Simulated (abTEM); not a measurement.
# BiH₃: tilting the beam through the 100 reflection

BiH₃ (space group P6₃/mmc, No. 194), a = 3.828 Å and c = 6.300 Å. A beam of 200 keV electrons is tilted in steps through the Bragg condition of 100 (1.0 on the axis, a tilt of 3.78 mrad), in a multislice simulation (abTEM) with the atoms at rest. It is also turned 46 mrad off the zone axis [001], so that at the Bragg condition 62 % or more of the intensity stays in the row of reflections through the direct beam and 100.

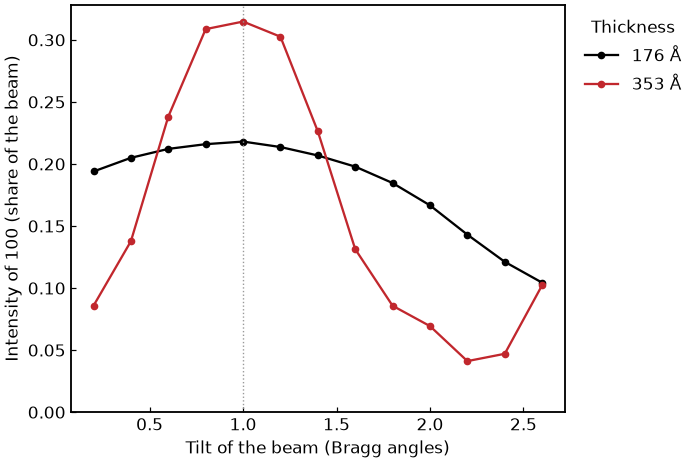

Behind 176 Å the curve is a single broad hump of 22 %. Behind 353 Å the highest value shown is 31 %, at the Bragg condition. The run says nothing on whether this crystal structure is the stable one.

Measured cost: 33 s on 1 thread of Arm Neoverse V2, shared host (abTEM, rocking curves, BiH3).
